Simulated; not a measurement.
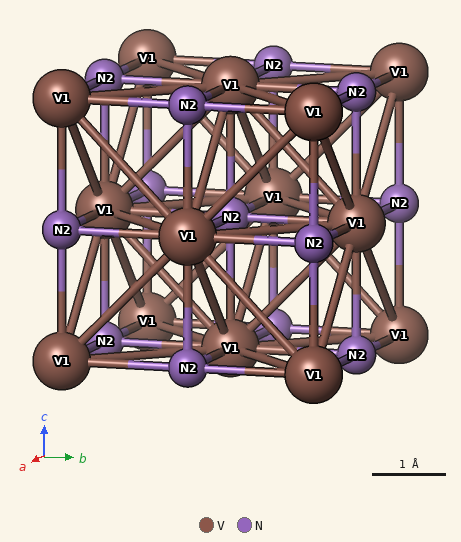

Fig. 1: The structure as given in the input (ball-and-stick view of the cell 4 times as large as that of the calculation, set on its symmetry axes, seen slightly off an axis; atoms are numbered from 1 in the order of the input). Near neighbours in the crystal (not all of them lie inside the picture): V has 6 N at 1.83 Å and 12 V at 2.58 Å; N has 6 V at 1.83 Å.

**VN: single-point calculation**

- system: VN (2 atoms in the cell)
- method: DFT, PBE, PAW with the program's default frozen-core files, scalar-relativistic, no spin polarisation

Its volume is 0.70 times that of the source entry. It belongs to a series of runs on one base structure; here: volume scaled by 0.7, to set the pressure. Figures and captions count atoms from 1; the log counts them from 0 in places.

**The input**
```yaml
crystal:
  lattice:
    - [0.0, 1.8276123266, 1.8276123266]
    - [1.8276123266, 0.0, 1.8276123266]
    - [1.8276123266, 1.8276123266, 0.0]
  atoms:
    - { symbol: V, position: [0.0, 0.0, 0.0] }
    - { symbol: "N", position: [0.5, 0.5, 0.5] }
kpoints:
  mp_grid: { grid: [17, 17, 17] }
scf:
  occupations: { method: fermi_dirac, width: 0.05 }
hamiltonian:
  xc: pbe
  pseudopotentials: { kind: paw }
output:
  forces: true
  stress: true
  eigenvalues: true
```

Hardware: 1 thread of Intel Xeon (Sapphire Rapids), 64 GiB of memory available, shared host.

Launched with:
```bash
dft run input.yaml --threads 1 --pin off --max-ram 3584MiB --backend cpu --events-out ev --progress --plain --runs-dir out
```

**What the program printed**
```
Engine: dft, x86_64-unknown-linux-gnu
Pseudopotentials: kind: paw
Pseudopotential: V, paw, valence charge 13, recommended cutoff 420 eV (normal), V.paw
Pseudopotential: N, paw, valence charge 5, recommended cutoff 420 eV (normal), N.paw
Functional definition: PBE
  parameter kappa = 0.804
  parameter beta = 0.06672455060314922
  exchange = pbe_x(kappa = kappa, mu = beta*pi^2/3)
  correlation = pbe_c(beta = beta)
Crystal: 2 atoms, lattice volume = 12.209 Å³
Basis set: ecut = 420 eV, 259 PW (Γ), exchange–correlation on 36×36×36 points (8 copies of the dense FFT grid, shifted against one another)
Bands: 13, of which v1, the nominal top of the filled ones, is band 9 counted from 1 (8 counted from 0)
Symmetry: 48 space group operations
Space group: Fm-3m (ITA 225), of the structure as read, at distance tolerance 2.3e-5 Å
k-points: 165 of 4913
Non-local potential: V, projectors of the file, l = 0: 3, l = 1: 2, l = 2: 3, l = 3: 1
Non-local potential: N, projectors of the file, l = 0: 2, l = 1: 2, l = 2: 1
PAW form: soft (Blöchl's): semilocal exchange-correlation on the pseudo side does not see the compensation charge
PAW one-centre angular grid: V, 590 points (default); XC on 64 Gauss nodes
PAW one-centre angular grid: N, 110 points (default); XC on 64 Gauss nodes
Initial density: superposition of atomic densities (neutral atoms: chi_scale 0, normalization atom), corrected by the library's trained network
Initial wavefunctions: pseudopotential atomic-orbital guess
Functional: x = pbe(κ = 0.804, μ = 0.2195149727645171), c = pbe(β = 0.06672455060314922)
SCF iter   1: F=—  HF=-3295.491577 eV  |F-HF|=—  |Δ(HF+E_count)|=         —  Δρ=1.05e-2  dr2=7.63e-3  ethr=1.77e-3  ⟨swp⟩=4.9  Hψ=22373  notcnv=0  defer=11
automatic band count: the SCF goes on with 17 bands, as 13 were too few: the levels above may hold too much charge
preconditioner: auto → none  [metal: Δε(μ)=0.010 eV  Ē_g=30.866 eV  σ=0.050 eV  W_gap=0.05  n_scr=0 (ndim 8)  ℏωp=42.5 eV  f_vac=0.000  D(μ)=1.23/eV (n_scr^D=14)]
SCF iter   2: F=—  HF=-3295.490976 eV  |F-HF|=—  |Δ(HF+E_count)|=   6.02e-4  Δρ=4.66e-3  dr2=1.16e-3  ethr=4.24e-5  ⟨swp⟩=1.3  Hψ=4202  notcnv=0  defer=248
SCF iter   3: F=—  HF=-3295.491350 eV  |F-HF|=—  |Δ(HF+E_count)|=   3.75e-4  Δρ=6.12e-4  dr2=1.78e-5  ethr=6.47e-6  ⟨swp⟩=1.9  Hψ=3083  notcnv=0  defer=248
SCF iter   4: F=—  HF=-3295.491349 eV  |F-HF|=—  |Δ(HF+E_count)|=   1.72e-6  Δρ=6.99e-5  dr2=1.16e-7  ethr=9.87e-8  ⟨swp⟩=2.7  Hψ=3497  notcnv=0  defer=248
iter 5 did not close the SCF: its close was put off for the readings that it lacked (scf_convergence_deferred on its scf_iter line)
SCF iter   5: F=-3295.491349 eV  HF=-3295.491349 eV  |F-HF|=7.28e-11  |Δ(HF+E_count)|=   1.70e-7  Δρ=7.45e-6  dr2=2.36e-9  ethr=6.47e-10  ⟨swp⟩=2.7  Hψ=3843  notcnv=0  defer=248
SCF iter   6: F=-3295.491349 eV  HF=-3295.491349 eV  |F-HF|=1.36e-12  |Δ(HF+E_count)|=  7.71e-10  Δρ=3.89e-7  dr2=8.63e-12  ethr=1.31e-11  ⟨swp⟩=4.3  Hψ=10378  notcnv=0
SCF 1 converged in 6 iterations: F = -3295.491349 eV  dr2 = 8.63e-12
  greatest PAW one-centre occupation: 1.001 electrons in one spin orbital (limit 2), on the V atom at site 0 (counted from 0), in its partial waves of l = 1
```

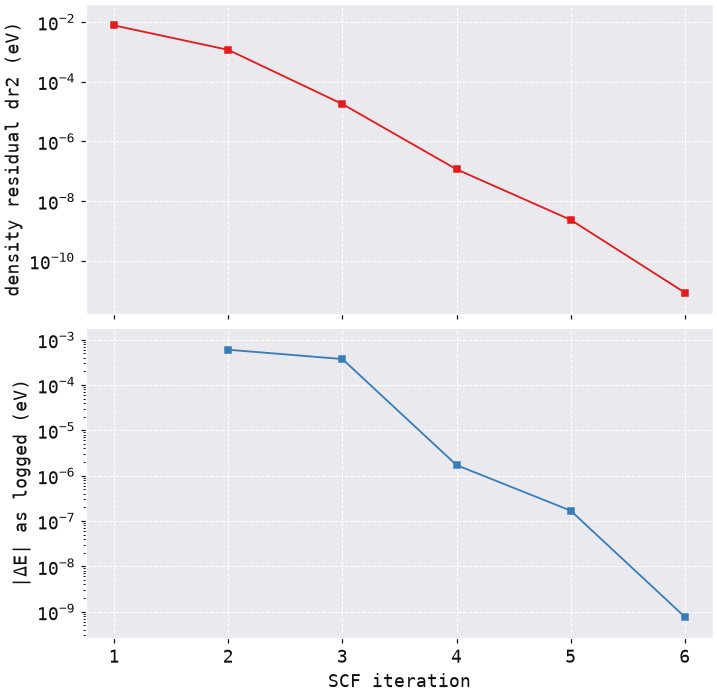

Fig. 2: Convergence of the self-consistent field: density residual dr2 and size of the energy change against the SCF iteration. The residual falls at every step.

```
SCF converged after 6 iterations
Free energy (F): -3295.491349 eV
Harris-Foulkes:  -3295.491349 eV  (|F-HF|=1.36e-12)
Internal energy: -3295.481471 eV  (E = F + TS)
E sigma→0 (E₀):  -3295.486410 eV
Entropy (-TS):   -0.009878 eV (-4.939 meV/atom)
Fermi energy:    27.509457 eV
--- Per-component energies (eV) ---
  E_band       = 40.281235
  E_kinetic    = 498.457743
  E_local      = -660.545404  (includes V_loc(G=0)·N_el)
  E_nonlocal   = 3.358039
  E_hartree    = 337.892093
  E_xc         = -198.619051
  E_vxc        = -252.885397  (∫ρ·V_xc dr)
  E_paw        = -1244.975638  (= ΣΔE_a)
  E_vpaw       = -223.888190  (= ΣTr[D̂ρ^β])
  E_aug_tail   = 0.000342  (compensation charges beyond the density's cutoff)
  E_ewald      = -2031.049594
  E_smearing   = -0.009878  (= −TS)
  E_closure    = 0.000000  (closes the sum)
  Σ components = -3295.491349   (vs F -3295.491349, Δ=0.00e0)
--- Forces (eV/Å), atoms counted from 1 ---
  atom   1  V     -0.00000000     0.00000000    -0.00000000
  atom   2  N      0.00000000    -0.00000000    -0.00000000
  max |Σ_I F_I| component: 8.15e-30 eV/Å
--- Stress (GPa, compression-positive) ---
      239.491624       0.000000       0.000000
       -0.000000     239.491624       0.000000
       -0.000000       0.000000     239.491624
  P = ⅓ Tr σ = 239.4916 GPa (2394.916 kbar)
--- Band table (eV; the first three rows and the last of 165) ---
  k-point 0: bands = ["-38.1561", "-11.3420", "-11.3420", "-11.3420", "6.8134", "24.5264", "24.5264", "24.5264", "24.8768", "24.8768", "24.8768", "26.7254", "26.7254", "38.4395", "42.2412", "52.4004", "52.4004"]
  k-point 1: bands = ["-38.1446", "-11.4077", "-11.3464", "-11.3464", "6.9381", "23.6040", "23.7646", "23.7646", "25.1158", "25.1158", "25.5966", "27.4309", "27.4309", "38.6024", "42.4013", "52.2840", "52.2840"]
  k-point 2: bands = ["-38.1114", "-11.5929", "-11.3589", "-11.3589", "7.2993", "22.3701", "22.6463", "22.6463", "25.4354", "25.4354", "26.2850", "28.7641", "28.7641", "39.0160", "42.7760", "51.8926", "51.8926"]
  k-point 164: bands = ["-37.6907", "-12.4232", "-12.3158", "-11.9375", "9.5754", "19.0800", "19.6097", "19.6634", "27.4582", "28.0321", "29.7106", "31.9273", "32.4883", "42.9982", "43.2751", "46.7708", "51.1692"]
```

**Key numbers**

```csv
quantity,value
outcome,converged
space group (tolerance 0.01 Å),Fm-3m (225)
electrons treated,18
free energy,−3295.4913 eV
Fermi energy,27.509 eV
pressure,239.49 GPa
largest force (length of the vector),under 0.001 eV/Å
wall time,1.8 s
peak memory,0.37 GiB
```

**Notes**

The run has no spin polarisation, so a magnetic state may lie lower. The cell is under a pressure of 239 GPa at this level, so it is not at its equilibrium volume.
